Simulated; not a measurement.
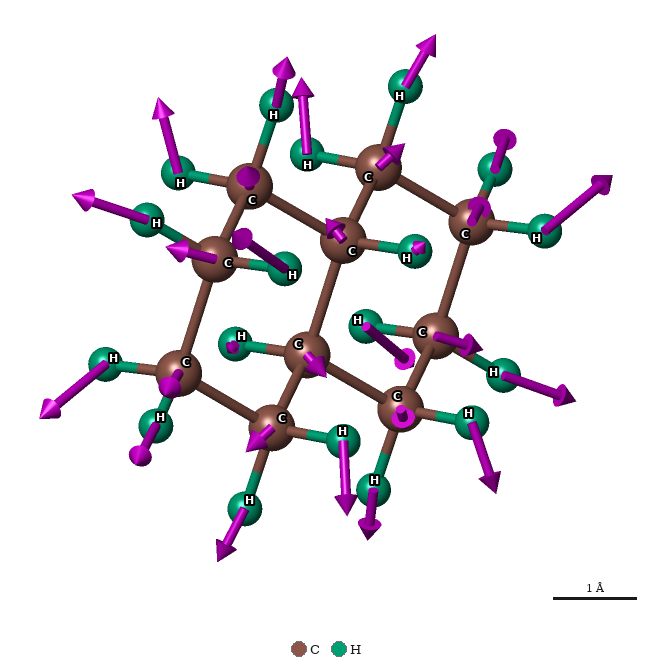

A relaxation of C10H18 (coarse preliminary run). The starting structure is drawn; purple arrows show the displacements, magnified 20 times. The two geometries are superimposed by the best rigid fit.

A ball-and-stick model, seen from a free direction.

The start comes from a force field.

Method: RKS PBE-D4/def2-SVP.

Input
```yaml
crystal:
  periodic: [false, false, false]
  atoms:
    - {symbol: C, position_ang: [-0.954100, -2.447880, 0.125620]}
    - {symbol: C, position_ang: [-1.963960, -1.619330, -0.661540]}
    - {symbol: C, position_ang: [-1.912950, -0.160750, -0.218530]}
    - {symbol: C, position_ang: [-0.507850, 0.416160, -0.394020]}
    - {symbol: C, position_ang: [-0.450390, 1.878010, 0.050320]}
    - {symbol: C, position_ang: [0.953200, 2.447860, -0.127080]}
    - {symbol: C, position_ang: [1.964690, 1.619970, 0.659170]}
    - {symbol: C, position_ang: [1.912640, 0.160480, 0.219040]}
    - {symbol: C, position_ang: [0.507440, -0.415990, 0.395670]}
    - {symbol: C, position_ang: [0.450250, -1.878100, -0.048010]}
    - {symbol: H, position_ang: [-0.978400, -3.486360, -0.211840]}
    - {symbol: H, position_ang: [-1.222680, -2.434280, 1.184600]}
    - {symbol: H, position_ang: [-1.731190, -1.682320, -1.727170]}
    - {symbol: H, position_ang: [-2.970180, -2.018100, -0.515240]}
    - {symbol: H, position_ang: [-2.200880, -0.093110, 0.833540]}
    - {symbol: H, position_ang: [-2.627640, 0.429330, -0.797150]}
    - {symbol: H, position_ang: [-0.242330, 0.365590, -1.456600]}
    - {symbol: H, position_ang: [-1.166790, 2.466420, -0.527950]}
    - {symbol: H, position_ang: [-0.737640, 1.945580, 1.102630]}
    - {symbol: H, position_ang: [0.978530, 3.486630, 0.209360]}
    - {symbol: H, position_ang: [1.219470, 2.433080, -1.186610]}
    - {symbol: H, position_ang: [2.970690, 2.018080, 0.509030]}
    - {symbol: H, position_ang: [1.734920, 1.685880, 1.725360]}
    - {symbol: H, position_ang: [2.200560, 0.089750, -0.832960]}
    - {symbol: H, position_ang: [2.627060, -0.428620, 0.799080]}
    - {symbol: H, position_ang: [0.242400, -0.365020, 1.458410]}
    - {symbol: H, position_ang: [1.164730, -2.466640, 0.532410]}
    - {symbol: H, position_ang: [0.740400, -1.946340, -1.099560]}
basis:
  gaussian: {orbitals: def2-SVP}
hamiltonian: {xc: pbe, dispersion: d4}
relax: {f_tol: 0.03, max_steps: 200}
```

Launched with:
```bash
dft run in.yaml --threads 4 --pin off --events-out ev --progress --plain --max-ram 66560MiB --backend cuda --devices 0, --max-vram 37GiB
```

### Atoms of which element are displaced furthest, and by how much?

Hydrogen: up to 0.067 Å, against 0.035 Å for carbon.

### Describe the change and its energy.

After 3 geometry steps the energy has fallen by 4.01 kcal/mol. Largest force component: 0.99 eV/Å at the start, 0.0034 eV/Å at the end. H13 moves most after the best rigid fit: 0.067 Å. By element the largest moves are H 0.067 Å, C 0.035 Å. Near-neighbour distances that change, for instance: C4–H17 1.096 → 1.118 Å, C10–H27 1.093 → 1.112 Å, C4–C9 1.532 → 1.546 Å, C1–C10 1.525 → 1.533 Å. The run took about 11 s of wall time on a shared GPU.

Hardware: one NVIDIA H100 GPU, with 4 threads of AMD EPYC 7R13. The host and GPU were shared with other jobs. The program was a development build.
